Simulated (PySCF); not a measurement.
# C₆H₇N₂−: runs on many settings, part 2 of 2

PySCF 2.14.0. Atoms count from 0.

## 6. Spin-spin couplings: WP04/Sadlej pVTZ

The job: settings as JSON, then the geometry in Å.

```
{"job": {"kind": "j", "xc": "WP04", "basis": "Sadlej pVTZ", "scf": {"damp": 2.0, "guess": "random", "max_cycle": 88}}, "charge": -1, "multiplicity": 1}
C     -2.211652    -1.515321    -0.204043
C     -0.924874    -1.161789    -0.123008
C     -0.427099     0.171732    -0.010152
N     -1.216276     1.296812     0.028392
C     -0.340968     2.279936     0.135309
N      0.955780     1.928280     0.171350
C      0.909807     0.581917     0.078760
C      2.151628    -0.252044     0.081356
H     -2.525074    -2.547413    -0.288139
H     -2.984374    -0.766418    -0.187631
H     -0.160907    -1.937706    -0.141633
H     -0.645356     3.317352     0.190538
H      3.020968     0.398469     0.169267
H      2.153803    -0.954415     0.920304
H      2.240180    -0.831402    -0.842584
```

Method: WP04/Sadlej pVTZ indirect spin-spin coupling, non-relativistic, gas phase.

The log of the run:

```text
damping 2.00 in the first 6 cycles
start from random orthonormal orbitals
final grid: 126840 points
cycle   1  E = -261.4032651477  dE = -2.484e+02  |g| = 1.578e+01  |ddm| = 8.509e+04
cycle   2  E = -215.0555600826  dE =  4.635e+01  |g| = 2.800e+01  |ddm| = 3.709e+03
cycle   3  E = -15.1329942644  dE =  1.999e+02  |g| = 6.314e+01  |ddm| = 3.702e+03
cycle   4  E = 207.8344044086  dE =  2.230e+02  |g| = 3.676e+01  |ddm| = 2.964e+03
cycle   5  E = 222.0034206532  dE =  1.417e+01  |g| = 2.710e+01  |ddm| = 5.602e+02
cycle   6  E = 83.5477998372  dE = -1.385e+02  |g| = 1.708e+01  |ddm| = 4.220e+03
cycle   7  E = -100.2471254342  dE = -1.838e+02  |g| = 1.813e+01  |ddm| = 3.371e+03
cycle   8  E = -298.9509001732  dE = -1.987e+02  |g| = 1.069e+01  |ddm| = 3.152e+03
cycle   9  E = -322.1921316664  dE = -2.324e+01  |g| = 7.346e+00  |ddm| = 2.173e+03
cycle  10  E = -337.3078050254  dE = -1.512e+01  |g| = 6.362e+00  |ddm| = 2.190e+03
cycle  11  E = -347.4810295398  dE = -1.017e+01  |g| = 3.119e+00  |ddm| = 7.502e+01
cycle  12  E = -350.0474547553  dE = -2.566e+00  |g| = 1.551e+00  |ddm| = 2.843e+01
cycle  13  E = -349.9302387939  dE =  1.172e-01  |g| = 1.649e+00  |ddm| = 2.777e+01
cycle  14  E = -350.5872900476  dE = -6.571e-01  |g| = 5.115e-01  |ddm| = 1.344e+01
cycle  15  E = -350.6164809308  dE = -2.919e-02  |g| = 3.382e-01  |ddm| = 6.355e+00
cycle  16  E = -350.6459051978  dE = -2.942e-02  |g| = 7.054e-02  |ddm| = 3.668e+00
cycle  17  E = -350.6467554336  dE = -8.502e-04  |g| = 4.253e-02  |ddm| = 1.098e+00
cycle  18  E = -350.6471296242  dE = -3.742e-04  |g| = 1.540e-02  |ddm| = 4.601e-01
cycle  19  E = -350.6471815564  dE = -5.193e-05  |g| = 6.762e-03  |ddm| = 1.949e-01
cycle  20  E = -350.6471934183  dE = -1.186e-05  |g| = 8.561e-04  |ddm| = 6.581e-02
cycle  21  E = -350.6471935758  dE = -1.576e-07  |g| = 3.237e-04  |ddm| = 1.164e-02
cycle  22  E = -350.6471935964  dE = -2.052e-08  |g| = 1.595e-04  |ddm| = 5.822e-03
cycle  23  E = -350.6471936025  dE = -6.179e-09  |g| = 9.153e-05  |ddm| = 2.036e-03
cycle  24  E = -350.6471936043  dE = -1.746e-09  |g| = 3.553e-05  |ddm| = 1.054e-03
cycle  25  E = -350.6471936046  dE = -3.083e-10  |g| = 7.887e-06  |ddm| = 4.776e-04
converged SCF energy = -350.6471936046

Indirect spin-spin couplings (Hz)
  i      j    bonds     total        FC       PSO       DSO        SD
  0 C    1 C    1     76.141    84.730    -8.759     0.170         -
  0 C    2 C    2     -1.420    -1.127    -0.286    -0.007         -
  0 C    3 N    3     -2.059    -1.688    -0.120    -0.010    -0.241
  0 C    4 C    4     -0.278    -0.207    -0.003    -0.068         -
  0 C    6 C    3      4.277     3.657     0.686    -0.065         -
  0 C    7 C    4     -0.622    -0.607     0.035    -0.050         -
  0 C    8 H    1    155.548   153.920     0.974     0.654         -
  0 C    9 H    1    165.130   164.011     0.427     0.691         -
  0 C   10 H    2     -1.230     0.395    -1.159    -0.466         -
  0 C   11 H    5     -0.381    -0.320     0.196    -0.257         -
  0 C   13 H    5      0.697     0.727     0.109    -0.140         -
  0 C   14 H    5      0.703     0.734     0.110    -0.141         -
  1 C    2 C    1     74.591    78.058    -3.776     0.310         -
  1 C    3 N    2     -7.583    -7.674     0.004    -0.001     0.088
  1 C    4 C    3      8.250     7.994     0.346    -0.090         -
  1 C    5 N    3     -0.157     0.007    -0.177     0.035    -0.021
  1 C    6 C    2      7.862     7.611     0.230     0.021         -
  1 C    7 C    3     -0.013    -0.013    -0.018     0.019         -
  1 C    8 H    2     -1.627     0.121    -1.266    -0.482         -
  1 C    9 H    2     -2.801    -0.979    -1.404    -0.417         -
  1 C   10 H    1    144.644   143.541     0.117     0.986         -
  1 C   11 H    4      0.646     0.725     0.317    -0.395         -
  1 C   12 H    4     -0.159    -0.079     0.197    -0.276         -
  1 C   13 H    4     -0.766    -0.786    -0.120     0.139         -
  1 C   14 H    4     -0.772    -0.791    -0.118     0.137         -
  2 C    3 N    1      2.746    -0.743     3.837    -0.125    -0.224
  2 C    4 C    2      3.298     3.202     0.059     0.037         -
  2 C    5 N    2      0.262    -0.109     0.456    -0.003    -0.082
  2 C    6 C    1     67.126    73.387    -6.624     0.363         -
  2 C    7 C    2      8.149     8.356    -0.211     0.004         -
  2 C    8 H    3      8.980     9.319     0.048    -0.386         -
  2 C    9 H    3      5.964     6.100    -0.252     0.117         -
  2 C   10 H    2      3.683     4.335    -0.642    -0.010         -
  2 C   11 H    3      8.607     9.009     0.200    -0.601         -
  2 C   12 H    3      4.137     4.279     0.226    -0.368         -
  2 C   13 H    3      1.001     1.116    -0.153     0.039         -
  2 C   14 H    3      0.995     1.110    -0.151     0.037         -
  3 N    4 C    1      3.429    -1.176     5.470    -0.105    -0.760
  3 N    5 N    2     -1.674    -0.736    -0.922    -0.010    -0.006
  3 N    6 C    2      0.063    -0.162     0.523    -0.003    -0.294
  3 N    7 C    3      0.217     0.239    -0.019     0.037    -0.040
  3 N    9 H    4      0.176     0.188     0.139    -0.164     0.014
  3 N   10 H    3     -2.459    -2.627    -0.014     0.181     0.001
  3 N   11 H    2    -13.150   -14.096     0.803     0.158    -0.015
  3 N   12 H    4      0.187     0.050    -0.037     0.154     0.019
  4 C    5 N    1      5.470     1.475     4.541    -0.107    -0.439
  4 C    6 C    2      3.218     3.129     0.057     0.032         -
  4 C    7 C    3      9.782     9.860     0.016    -0.094         -
  4 C    8 H    5     -0.368    -0.277     0.224    -0.316         -
  4 C    9 H    5     -0.253    -0.271     0.181    -0.162         -
  4 C   11 H    1    196.207   194.993     0.053     1.160         -
  4 C   12 H    4     -0.699    -0.595     0.210    -0.315         -
  4 C   13 H    4     -0.828    -0.684     0.197    -0.340         -
  4 C   14 H    4     -0.832    -0.688     0.197    -0.340         -
  5 N    6 C    1      1.726    -2.551     4.820    -0.117    -0.426
  5 N    7 C    2    -10.456   -10.639     0.198     0.004    -0.019
  5 N   11 H    2    -13.030   -13.849     0.686     0.145    -0.013
  5 N   12 H    3     -1.585    -1.726     0.223    -0.085     0.003
  5 N   13 H    3     -1.425    -1.568     0.024     0.123    -0.004
  5 N   14 H    3     -1.404    -1.547     0.025     0.122    -0.004
  6 C    7 C    1     54.724    55.574    -1.113     0.264         -
  6 C    8 H    4     -0.160    -0.256     0.353    -0.258         -
  6 C    9 H    4     -0.976    -1.015     0.273    -0.234         -
  6 C   10 H    3      1.746     1.834    -0.277     0.188         -
  6 C   11 H    3      8.000     8.434     0.187    -0.622         -
  6 C   12 H    2     -7.701    -7.617    -0.120     0.036         -
  6 C   13 H    2     -6.591    -6.572    -0.062     0.043         -
  6 C   14 H    2     -6.602    -6.584    -0.061     0.043         -
  7 C    8 H    5      0.394     0.434     0.121    -0.160         -
  7 C    9 H    5      0.432     0.496     0.165    -0.229         -
  7 C   12 H    1    127.424   125.891     0.830     0.702         -
  7 C   13 H    1    123.288   121.627     0.943     0.719         -
  7 C   14 H    1    123.234   121.571     0.944     0.719         -
  8 H    9 H    2      1.366     1.977     2.875    -3.485         -
  8 H   10 H    3      9.461     9.793     0.192    -0.525         -
  8 H   12 H    6     -0.230     0.017     0.686    -0.934         -
  8 H   13 H    6     -0.801    -0.706     0.297    -0.393         -
  8 H   14 H    6     -0.808    -0.712     0.299    -0.396         -
  9 H   10 H    3     14.115    15.526     1.753    -3.164         -
  9 H   11 H    6      0.299     0.440     0.416    -0.557         -
  9 H   12 H    6     -0.248     0.032     0.758    -1.038         -
  9 H   13 H    6     -0.885    -0.671     0.576    -0.790         -
  9 H   14 H    6     -0.893    -0.678     0.578    -0.792         -
 10 H   11 H    5      0.214     0.679     1.105    -1.570         -
 10 H   12 H    5     -0.279    -0.042     0.699    -0.936         -
 10 H   13 H    5      0.662     0.224    -1.147     1.585         -
 10 H   14 H    5      0.667     0.232    -1.139     1.573         -
 11 H   13 H    5     -0.164     0.248     1.001    -1.413         -
 11 H   14 H    5     -0.166     0.246     1.000    -1.412         -
 12 H   13 H    2    -15.454   -14.981     2.038    -2.510         -
 12 H   14 H    2    -15.474   -15.002     2.038    -2.510         -
 13 H   14 H    2    -15.279   -14.907     2.023    -2.395         -
```

Run time: 88 s. Hardware: 1 thread of Arm Neoverse V2, shared host; peak memory 1 GiB.

Despite a poor start guess and a damping factor outside the range 0 to 1, the SCF converged in 25 cycles.

The basis is not made for couplings: without tight functions at the nuclei these values are rough.

A choice of the couplings up to four bonds, sorted by the number of bonds, with means over like pairs; isotopes 13C, 1H, 15N:

```csv
pair,bonds,J (Hz),Fermi contact (Hz),dihedral (°)
C4–H11,1,196.2,195.0,–
C0–H9,1,165.1,164.0,–
C0–H8,1,155.5,153.9,–
C1–H10,1,144.6,143.5,–
C7–H12,1,124.6,123.0,–
C0–C1,1,76.1,84.7,–
C1–C2,1,74.6,78.1,–
C2–C6,1,67.1,73.4,–
C6–C7,1,54.7,55.6,–
H12–H13,2,-15.4,-15.0,–
N3–H11,2,-13.2,-14.1,–
N5–H11,2,-13.0,-13.8,–
N5–C7,2,-10.5,-10.6,–
C2–C7,2,8.1,8.4,–
C1–C6,2,7.9,7.6,–
C1–N3,2,-7.6,-7.7,–
C6–H12,2,-7.0,-6.9,–
C2–H10,2,3.7,4.3,–
H9–H10,3,14.1,15.5,180
C4–C7,3,9.8,9.9,-180
H8–H10,3,9.5,9.8,0
C2–H8,3,9.0,9.3,-180
C2–H11,3,8.6,9.0,180
C1–C4,3,8.2,8.0,-180
C6–H11,3,8.0,8.4,-180
C2–H9,3,6.0,6.1,0
C0–C6,3,4.3,3.7,180
```

The spin-dipole term was solved for some atoms only; pairs without it lack that part.

Quadrupole couplings from the field gradients of the same density:

```csv
atom,isotope,eQq/h (MHz),η
N3,14N,-3.691,0.23
N5,14N,-3.568,0.24
```

Shifts (PBE0/pcSseg-1, unscaled) and these couplings together give the proton spectrum at 300 MHz below.

1H NMR δ 6.90 (s, 1H), 6.71 (dd, J = 14.1, 9.5 Hz, 1H), 5.29 (dd, J = 14.1, 1.4 Hz, 1H), 3.79 (dd, J = 9.5, 1.4 Hz, 1H), 2.30 (s, 3H).

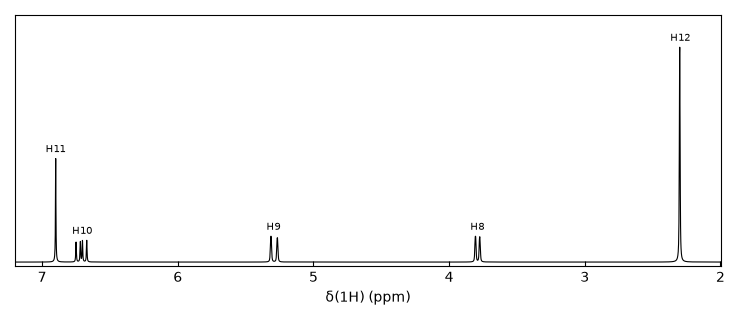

Simulated proton spectrum at 300 MHz, by exact diagonalisation of each spin system; lines 1.2 Hz wide, exchangeable protons uncoupled.

## 7. Outcome

The summary covers parts 1 to 2.

| quantity | value |
| --- | --- |
| 13C shifts against TMS (PBE0/pcSseg-1) | 146.3, 139.2, 139.1, 137.9, 90.9, 17.1 ppm |
| 1H shifts against TMS (PBE0/pcSseg-1, means over atoms taken as alike) | 6.90, 6.71, 5.29, 3.79, 2.30 ppm |
| 15N shifts against NH3 (PBE0/pcSseg-1) | 301.7, 289.0 ppm |
| lowest singlet (PBE0/def2-SVPD) | 4.10 eV (302 nm), f = 0.005 |
| brightest single state of those computed | state 2, 4.39 eV, f = 0.399 |
| lowest triplet | 2.86 eV |
| largest coupling of the table (WP04/Sadlej pVTZ) | 1J(C,H) C4–H11, 196.2 Hz |
| property runs in this session | 5, of which 0 failed and 1 gave unsound results |

**Reading.** Single values in the summary come from the first run of each kind that ended normally (PBE0/pcSseg-1; PBE0/def2-SVPD; WP04/Sadlej pVTZ), which need not be the best level. At PBE0/pcSseg-1: The largest span, 430 ppm, is at N3, where the paramagnetic term is -357 ppm. NICS(1)zz of -28 ppm above the planar ring from C2 marks a diatropic (aromatic) ring current. The lowest singlet, at 4.10 eV, is HOMO→LUMO+1 0.98 and is weak; of the 6 states computed, the strongest absorption comes from state 2 at 4.39 eV. The lowest triplet lies 1.24 eV below the lowest singlet (triplets in Tamm-Dancoff, singlets in full TDDFT). The lowest singlet lies above −ε(HOMO); no detachment energy was computed, so the anion's states may not be bound. Of the pairs tabulated at WP04/Sadlej pVTZ, C4–H11 couples most strongly (196.2 Hz; Fermi contact 195.0 Hz). Couplings across rotatable bonds belong to this one conformer; where others are populated, the observed values are averages. Couplings from bases without tight functions are rough.
